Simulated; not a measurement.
# Relaxation around Na on the K site in KBr

Na on the K site in KBr, a crystal with space group Fm3̄m: neutral, in a supercell of 64 atoms. The atoms were relaxed with PBE.

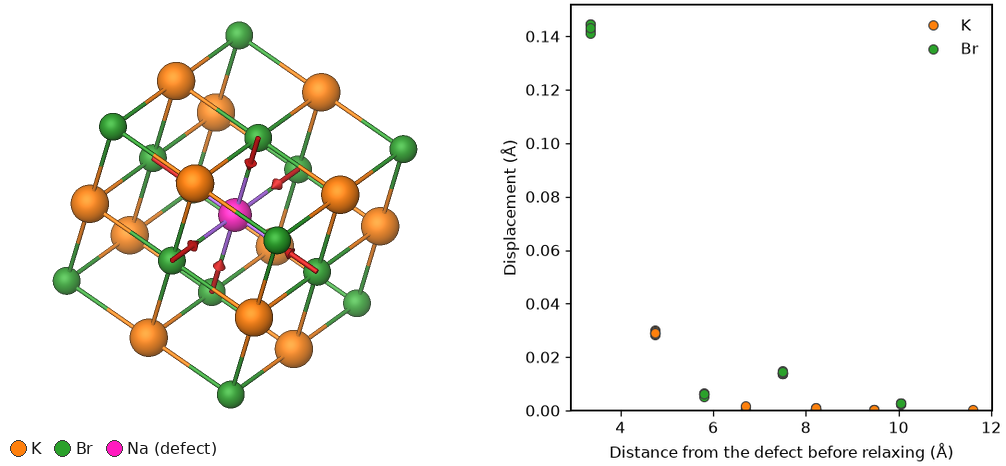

Left: the surroundings of the defect before relaxing, with arrows 10 times as long as the displacements. Right: how far each other atom moves.

The nearest neighbours of the Na atom are six Br. Their distance from it shrinks from 3.35 to 3.21 Å on average. The largest displacement of another atom is 0.14 Å; beyond 6.7 Å, half the shortest distance between a defect and its periodic image, no atom moves by more than 0.02 Å.

Run time: 51 s on 4 threads of Arm Neoverse V2, shared host (relaxation of atoms, PBE, K31NaBr32, 64 atoms, k-mesh 1×1×1, cutoff 420 eV).
